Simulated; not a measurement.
# What a change does: single-point calculation on Cu

System: Cu (Fm-3m, 1 atom in the cell).
Method of run A: DFT PBE, spin-orbit coupling, plane waves, PAW.

Text and figures count atoms from 1; the logs count them from 0 in places.

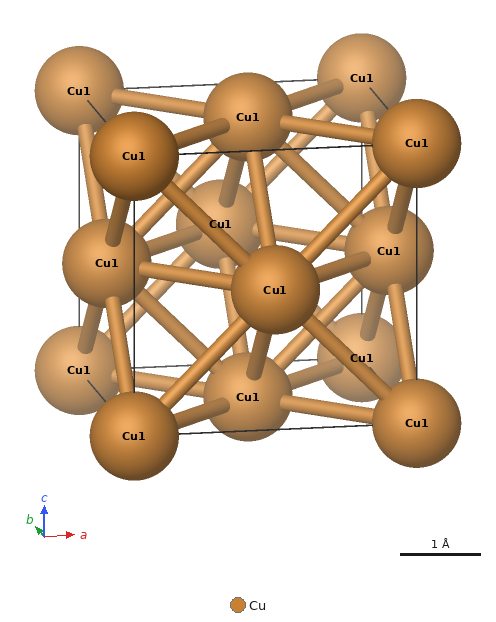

The structure (ball-and-stick view of the cell 4 times as large as that of the calculation, set on its symmetry axes, seen slightly off an axis; atoms are numbered from 1 in the order of the input).

## The input, run A
```yaml
crystal:
  lattice:
    - [0.0, 1.8152003085, 1.8152003085]
    - [1.8152003085, 0.0, 1.8152003085]
    - [1.8152003085, 1.8152003085, 0.0]
  atoms:
    - { symbol: Cu, position: [0.0, 0.0, 0.0] }
basis:
  ecutwfc: 600
  ecutrho_ratio: 5
kpoints:
  mp_grid: { grid: [20, 20, 20] }
hamiltonian:
  xc: pbe
scf:
  occupations: { method: gaussian, width: 0.05 }
output:
  forces: true
  stress: true
  eigenvalues: true
  populations: true
magnetization:
  noncollinear: true
  spin_orbit: true
```

Hardware: 4 threads of an x86-64 CPU, shared host.

## Output, shortened to warnings, some set-up lines, iterations and results (run A)
```
Basis set: ecut = 600 eV, 411 PW (Γ), exchange–correlation on 48×48×48 points (8 copies of the dense FFT grid, shifted against one another)
Symmetry: 48 space group operations + 48 with time reversal
k-points: 256 of 8000
Initial density: superposition of atomic densities (chi_scale 0.1, normalization cell)
[...]
SCF iter   1: F=—  HF=-6626.453960 eV  |F-HF|=—  |Δ(HF+E_count)|=         —  Δρ=2.59e-1  dr2=4.93e0  dr2_m=0.00e0 (ungated)  ethr=3.10e-3  |M|=0.00e0 ∫|m|=0.00e0 μB  …
SCF iter   2: F=—  HF=-6625.780949 eV  |F-HF|=—  |Δ(HF+E_count)|=   6.73e-1  Δρ=8.41e-2  dr2=3.51e-1  dr2_m=0.00e0 (ungated)  ethr=3.10e-3  |M|=0.00e0 ∫|m|=0.00e0 μB  …
SCF iter   3: F=—  HF=-6625.572888 eV  |F-HF|=—  |Δ(HF+E_count)|=   2.08e-1  Δρ=2.28e-2  dr2=5.45e-2  dr2_m=0.00e0 (ungated)  ethr=1.85e-3  |M|=0.00e0 ∫|m|=0.00e0 μB  …
SCF iter   4: F=—  HF=-6625.547089 eV  |F-HF|=—  |Δ(HF+E_count)|=   2.58e-2  Δρ=7.21e-3  dr2=5.10e-3  dr2_m=0.00e0 (ungated)  ethr=2.87e-4  |M|=0.00e0 ∫|m|=0.00e0 μB  …
SCF iter   5: F=—  HF=-6625.545852 eV  |F-HF|=—  |Δ(HF+E_count)|=   1.24e-3  Δρ=1.25e-3  dr2=6.70e-5  dr2_m=0.00e0 (ungated)  ethr=2.68e-5  |M|=0.00e0 ∫|m|=0.00e0 μB  …
SCF iter   6: F=—  HF=-6625.545869 eV  |F-HF|=—  |Δ(HF+E_count)|=   1.73e-5  Δρ=3.54e-4  dr2=8.07e-6  dr2_m=0.00e0 (ungated)  ethr=3.52e-7  |M|=0.00e0 ∫|m|=0.00e0 μB  …
SCF iter   7: F=-6625.545868 eV  HF=-6625.545868 eV  |F-HF|=3.51e-8  |Δ(HF+E_count)|=   9.38e-7  Δρ=2.97e-5  dr2=5.75e-8  dr2_m=0.00e0 (ungated)  ethr=5.26e-10  |M|=0.00e0 …
SCF 1 converged in 7 iterations: F = -6625.545868 eV  dr2 = 5.75e-8
SCF converged after 7 iterations
Magnetization: |M| = 0.0000 μB,  M = (+0.0000, +0.0000, +0.0000) μB
Absolute magnetization: 0.0000 μB (∫|m|)
  site 0: m = (+0.0000, +0.0000, +0.0000) μB, |m| = 0.0000 μB  (R = 1.06 Å)
Free energy (F): -6625.545868 eV
Harris-Foulkes:  -6625.545868 eV  (|F-HF|=3.51e-8)
Internal energy: -6625.545588 eV  (E = F + TS)
E sigma→0 (E₀):  -6625.545728 eV
Entropy (-TS):   -0.000280 eV (-0.280 meV/atom)
Fermi energy:    16.463679 eV
--- Per-component energies (eV) ---
  E_band       = -364.094073
  E_kinetic    = 299.725782
  E_local      = -4073.946932  (includes V_loc(G=0)·N_el)
  E_nonlocal   = 390.022814
  E_hartree    = 1794.169067
  E_xc         = -89.464302
  E_vxc        = -115.445893  (∫ρ·V_xc dr)
  E_paw        = -1663.582373  (= ΣΔE_a)
  E_vpaw       = -452.767519  (= ΣTr[D̂ρ^β])
  E_aug_tail   = 0.000078  (compensation charges beyond the density's cutoff)
  E_ewald      = -3282.469724
  E_smearing   = -0.000280  (= −TS)
  E_closure    = 0.000000  (closes the sum)
  Σ components = -6625.545868   (vs F -6625.545868, Δ=0.00e0)
--- Forces (eV/Å), atoms counted from 1 ---
  atom   1  Cu     0.00000000    -0.00000000     0.00000000
  max |Σ_I F_I| component: 5.68e-29 eV/Å
--- Stress (GPa, compression-positive) ---
       -0.161690       0.000000       0.000000
        0.000000      -0.161690      -0.000000
       -0.000000      -0.000000      -0.161690
  P = ⅓ Tr σ = -0.1617 GPa (-1.617 kbar)
--- Löwdin populations: 1 site ---
  site symbol       q [e]
     0     Cu     18.8375
  spilling = 0.008550 (of n_electrons = 19.000000)
```

For run B the input was changed thus:
```diff
-    - [0.0, 1.8152003085, 1.8152003085]
-    - [1.8152003085, 0.0, 1.8152003085]
-    - [1.8152003085, 1.8152003085, 0.0]
+    - [0.0, 1.8145068417, 1.8145068417]
+    - [1.8145068417, 0.0, 1.8145068417]
+    - [1.8145068417, 1.8145068417, 0.0]
```

Predict how the results change.

With the same functional and potentials, run B lies 0.01 meV per atom lower. The pressure goes from −0.16 to 0.00 GPa. The number of SCF iterations is the same.

## Output, shortened to warnings, some set-up lines, iterations and results (run B)
```
Basis set: ecut = 600 eV, 411 PW (Γ), exchange–correlation on 48×48×48 points (8 copies of the dense FFT grid, shifted against one another)
Symmetry: 48 space group operations + 48 with time reversal
k-points: 256 of 8000
Initial density: superposition of atomic densities (chi_scale 0.1, normalization cell)
[...]
SCF iter   1: F=—  HF=-6626.454552 eV  |F-HF|=—  |Δ(HF+E_count)|=         —  Δρ=2.59e-1  dr2=4.93e0  dr2_m=0.00e0 (ungated)  ethr=3.10e-3  |M|=0.00e0 ∫|m|=0.00e0 μB  …
SCF iter   2: F=—  HF=-6625.780538 eV  |F-HF|=—  |Δ(HF+E_count)|=   6.74e-1  Δρ=8.39e-2  dr2=3.49e-1  dr2_m=0.00e0 (ungated)  ethr=3.10e-3  |M|=0.00e0 ∫|m|=0.00e0 μB  …
SCF iter   3: F=—  HF=-6625.572928 eV  |F-HF|=—  |Δ(HF+E_count)|=   2.08e-1  Δρ=2.28e-2  dr2=5.46e-2  dr2_m=0.00e0 (ungated)  ethr=1.84e-3  |M|=0.00e0 ∫|m|=0.00e0 μB  …
SCF iter   4: F=—  HF=-6625.547100 eV  |F-HF|=—  |Δ(HF+E_count)|=   2.58e-2  Δρ=7.22e-3  dr2=5.10e-3  dr2_m=0.00e0 (ungated)  ethr=2.87e-4  |M|=0.00e0 ∫|m|=0.00e0 μB  …
SCF iter   5: F=—  HF=-6625.545864 eV  |F-HF|=—  |Δ(HF+E_count)|=   1.24e-3  Δρ=1.25e-3  dr2=6.71e-5  dr2_m=0.00e0 (ungated)  ethr=2.68e-5  |M|=0.00e0 ∫|m|=0.00e0 μB  …
SCF iter   6: F=—  HF=-6625.545876 eV  |F-HF|=—  |Δ(HF+E_count)|=   1.21e-5  Δρ=3.56e-4  dr2=8.13e-6  dr2_m=0.00e0 (ungated)  ethr=3.53e-7  |M|=0.00e0 ∫|m|=0.00e0 μB  …
SCF iter   7: F=-6625.545875 eV  HF=-6625.545875 eV  |F-HF|=3.53e-8  |Δ(HF+E_count)|=   9.49e-7  Δρ=2.99e-5  dr2=5.80e-8  dr2_m=0.00e0 (ungated)  ethr=5.26e-10  |M|=0.00e0 …
SCF 1 converged in 7 iterations: F = -6625.545875 eV  dr2 = 5.80e-8
SCF converged after 7 iterations
Magnetization: |M| = 0.0000 μB,  M = (+0.0000, +0.0000, +0.0000) μB
Absolute magnetization: 0.0000 μB (∫|m|)
  site 0: m = (+0.0000, +0.0000, +0.0000) μB, |m| = 0.0000 μB  (R = 1.06 Å)
Free energy (F): -6625.545875 eV
Harris-Foulkes:  -6625.545875 eV  (|F-HF|=3.53e-8)
Internal energy: -6625.545596 eV  (E = F + TS)
E sigma→0 (E₀):  -6625.545736 eV
Entropy (-TS):   -0.000279 eV (-0.279 meV/atom)
Fermi energy:    16.488351 eV
--- Per-component energies (eV) ---
  E_band       = -363.689239
  E_kinetic    = 299.740169
  E_local      = -4071.838728  (includes V_loc(G=0)·N_el)
  E_nonlocal   = 390.009096
  E_hartree    = 1793.309770
  E_xc         = -89.474583
  E_vxc        = -115.459936  (∫ρ·V_xc dr)
  E_paw        = -1663.567183  (= ΣΔE_a)
  E_vpaw       = -452.738831  (= ΣTr[D̂ρ^β])
  E_aug_tail   = 0.000078  (compensation charges beyond the density's cutoff)
  E_ewald      = -3283.724216
  E_smearing   = -0.000279  (= −TS)
  E_closure    = -0.000000  (closes the sum)
  Σ components = -6625.545875   (vs F -6625.545875, Δ=0.00e0)
--- Forces (eV/Å), atoms counted from 1 ---
  atom   1  Cu     0.00000000    -0.00000000     0.00000000
  max |Σ_I F_I| component: 6.52e-29 eV/Å
--- Stress (GPa, compression-positive) ---
       -0.000175       0.000000       0.000000
        0.000000      -0.000175       0.000000
        0.000000       0.000000      -0.000175
  P = ⅓ Tr σ = -0.0002 GPa (-0.002 kbar)
--- Löwdin populations: 1 site ---
  site symbol       q [e]
     0     Cu     18.8375
  spilling = 0.008554 (of n_electrons = 19.000000)
```

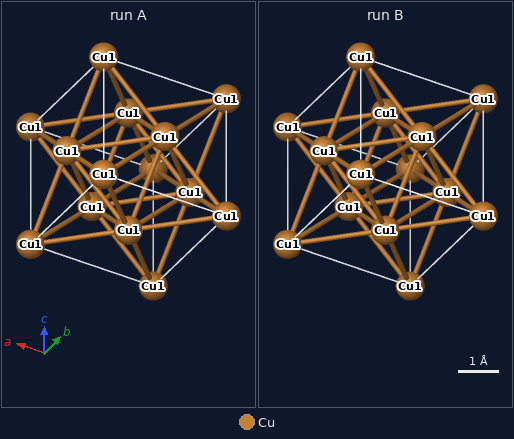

The two input geometries at one scale (ball-and-stick view of the cell 4 times as large as that of the calculation, set on its symmetry axes, seen at an oblique angle). No atom moves by more than 0.005 Å relative to the cell. The drawn cell changes as follows: a = b = c 3.630 → 3.629 Å (0.0 %); the volume changes by −0.1 %.

## The two runs side by side

| quantity | run A | run B |
| --- | --- | --- |
| outcome | converged | converged |
| free energy per atom (eV) | −6625.5459 | −6625.5459 |
| gap on the mesh (eV) | 0.00 | 0.00 |
| net moment of the cell (μB) | 0.00 | 0.00 |
| absolute moment of the cell (μB) | 0.00 | 0.00 |
| pressure (GPa) | −0.16 | 0.00 |
| volume per atom (Å³) | 11.96 | 11.95 |
| largest force (eV/Å) | 0.000 | 0.000 |
| SCF iterations | 7 | 7 |
| irreducible k-points | 256 | 256 |
| plane waves at Γ | 411 | 411 |
| wall time (shared host) | 3.9 s | 3.5 s |
